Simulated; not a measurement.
A series of calculations on CH₆BClFN

**1. Relaxation**

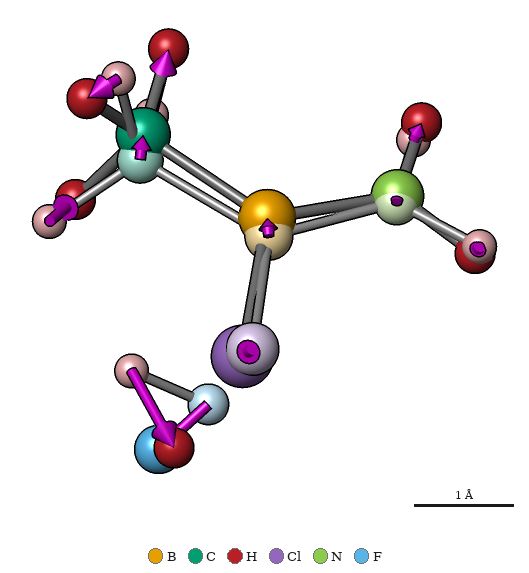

A relaxation of CH₆BClFN. The starting structure is drawn faded, the final one solid; purple arrows show the displacements, at their true length. The two geometries are superimposed by the best rigid fit.

The picture is a ball-and-stick view, seen at a tilt.

The run was meant to prepare an end point of a later path (reaction) calculation, from a guessed geometry; whether the relaxed structure still is that end point isn't judged here.

Level of theory: RKS revPBE/def2-SVP.

Input file:
```yaml
crystal:
  periodic: [false, false, false]
  atoms:
    - { symbol: B, position_ang: [-0.120621, 0.097214, 0.177497] }
    - { symbol: C, position_ang: [-0.121614, 0.15937, 1.77391] }
    - { symbol: H, position_ang: [-1.089202, -0.133431, 2.231401] }
    - { symbol: H, position_ang: [0.68689, -0.43737, 2.249005] }
    - { symbol: H, position_ang: [0.089082, 1.2071, 2.084879] }
    - { symbol: Cl, position_ang: [1.471228, 0.114282, -0.683805] }
    - { symbol: "N", position_ang: [-1.287219, 0.263874, -0.587699] }
    - { symbol: H, position_ang: [-2.218342, 0.261234, -0.17281] }
    - { symbol: H, position_ang: [-1.286533, 0.285525, -1.607303] }
    - { symbol: F, position_ang: [-0.170486, -2.412757, 0.519497] }
    - { symbol: H, position_ang: [0.356218, -2.022441, 1.18053] }
basis:
  gaussian: { orbitals: def2-SVP }
hamiltonian:
  xc: revpbe
relax:
  f_tol: 0.03
  max_steps: 50
output:
  orbitals: {}
```

Command:
```bash
dft run input.yaml --threads 2 --pin off --max-ram 3072MiB --backend cpu --events-out ev --progress --plain --runs-dir out
```

Which element moves most?

Answer. Hydrogen: up to 1.05 Å, against 0.68 Å for fluorine.

What did the optimiser do to the structure, and how much energy did it gain?

Answer. After 22 accepted moves (27 points after the start) the energy has fallen by 6.49 kcal/mol. The largest force component goes from 0.51 to 0.025 eV/Å. The line search rejected the trial steps at points 2, 13, 16, 21, 22 of the run, counted from 0. The atom that moves furthest after the best rigid fit is H11 (1.05 Å). By element the largest moves are H 1.05 Å, F 0.68 Å, Cl 0.33 Å, C 0.26 Å, B 0.20 Å, N 0.09 Å. Near-neighbour distances that change, for instance: B1–Cl6 1.810 → 1.836 Å, B1–C2 1.598 → 1.576 Å, F10–H11 0.931 → 0.944 Å, B1–N7 1.405 → 1.400 Å. Among the angles between lasting bonds that change: B1–C2–H4 113.9° → 108.8°, C2–B1–N7 122.6° → 125.7°, B1–C2–H5 108.4° → 111.3°. Among other motions, groups turn about B1–C2 by about 30°. The run took 67 s on 2 threads of Arm Neoverse V1, on a shared host, peak memory 0.18 GiB.

**2. Relaxation**

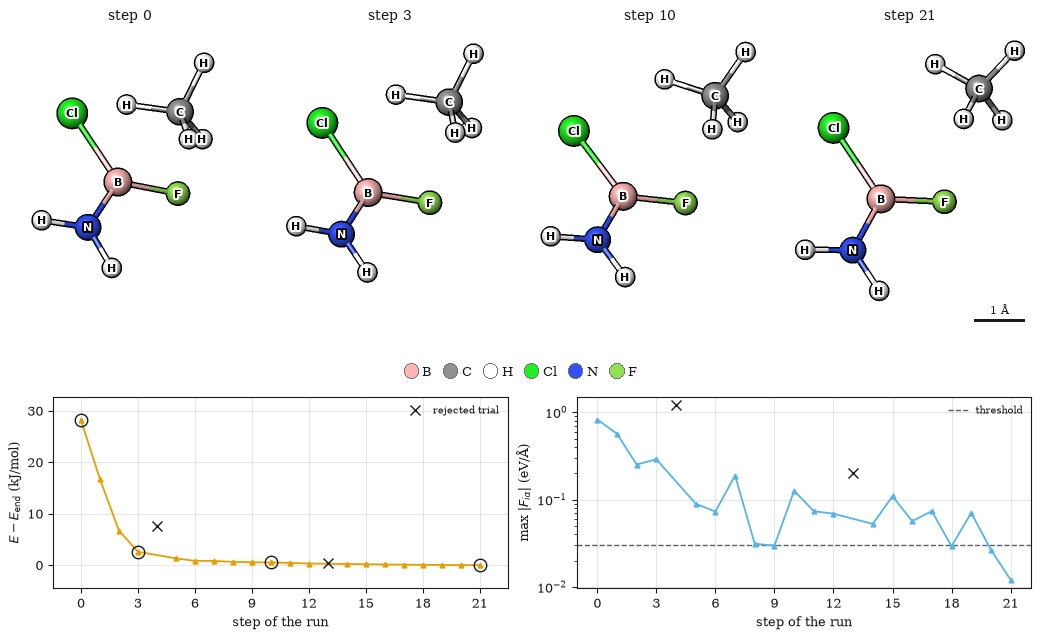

Frames of a relaxation of CH6BClFN, marked on the history of the run. A ball-and-stick model, seen from a free direction.

The run was meant to prepare an end point of a later path (reaction) calculation, from a guessed geometry; whether the relaxed structure still is that end point isn't judged here.

Method: RKS revPBE/def2-SVP. Set-up: no spin polarisation; force threshold 0.03 eV/Å; at most 50 steps.

Question: What happens along the run?

Answer: The energy falls by 28.2 kJ/mol in 19 accepted moves (21 points after the start). Largest force component: 0.82 eV/Å at the start, 0.012 eV/Å at the end. The line search rejected the trial steps at points 4, 13 of the run, counted from 0. The forces were under the threshold at step 9 (counted from 0), but the run went on from there. An H atom moves most after the best rigid fit: 1.00 Å. By element the largest moves are H 1.00 Å, C 0.67 Å, N 0.64 Å, B 0.52 Å, Cl 0.48 Å, F 0.33 Å. Near-neighbour distances that change, for instance: B–F 1.338 → 1.347 Å, C–H 1.100 → 1.106 Å. Among the angles between lasting bonds that change: H–C–H 112.0° → 109.1°. From step 0 to 3: B and H atoms move most (0.39 Å), energy −25.6 kJ/mol. From step 3 to 10: an H atom moves most (0.35 Å), energy −2.08 kJ/mol. From step 10 to 21: an H atom moves most (0.41 Å), energy −0.54 kJ/mol.

```tsv
step	E − E(0), kJ/mol	largest force component, eV/Å	note
0	0.00	0.8234	
1	-11.49	0.5665	
2	-21.50	0.2515	
3	-25.62	0.2892	
4	-20.62	1.1940	rejected
5	-26.90	0.0897	
6	-27.39	0.0729	
7	-27.40	0.1886	
8	-27.59	0.0312	
9	-27.65	0.0297	
10	-27.70	0.1262	
11	-27.79	0.0737	
12	-27.91	0.0690	
13	-27.84	0.1998	rejected
14	-28.00	0.0527	
15	-28.04	0.1093	
16	-28.09	0.0567	
17	-28.12	0.0737	
18	-28.17	0.0292	
19	-28.18	0.0706	
20	-28.22	0.0267	
21	-28.24	0.0121
```

**3. Path**

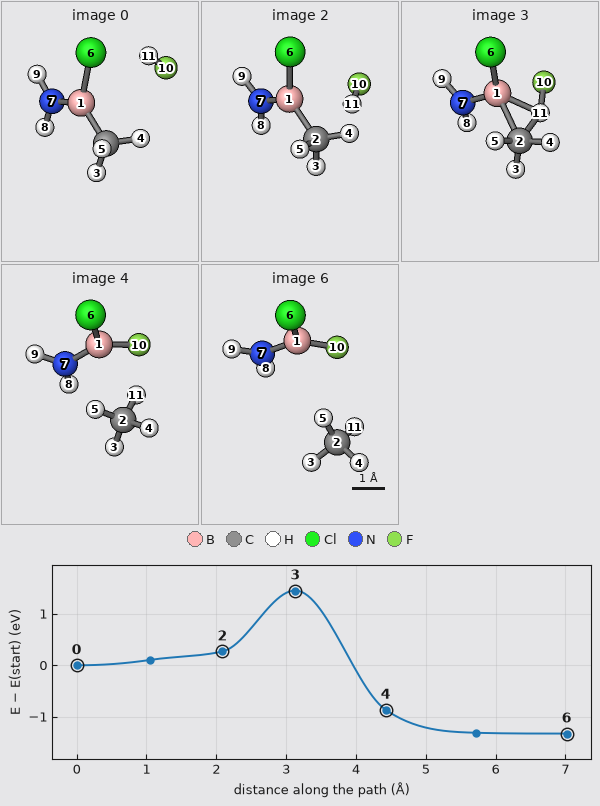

NEB run on CH6BClFN, made up at the start of CH₅BClN and HF. Images are numbered from 0 (start) to 6 (end). A ball-and-stick model, seen at a tilt.

Theory: RKS revPBE/def2-SVP. Set-up: 5 movable images; climbing image; force threshold 0.05 eV/Å; iteration limit 60; starting path through a guess of the saddle point.

Read off the barrier and say what moves.

Breaking: B1–C2 (1.58 → 1.80 at the top → 3.93 Å), F10–H11 (0.94 → 1.21 at the top → 2.97 Å). Forming: B1–F10 (3.10 → 1.71 at the top → 1.35 Å), C2–H11 (3.21 → 1.36 at the top → 1.11 Å). The energy climbs by 1.45 eV to image 3 and then falls by 2.78 eV, so the end point sits at −1.33 eV. The band is converged. At the top, the vibrational analysis gives one imaginary mode (968i cm⁻¹), as a transition state must have.

Limits of the set-up: the start holds two separate molecules, 2.2 Å apart at their closest, whose relative position is a soft coordinate and is computed without a dispersion correction.

Cost: 2.4 min on 2 threads of Arm Neoverse V1, with other jobs on the host, peak memory 0.14 GiB.
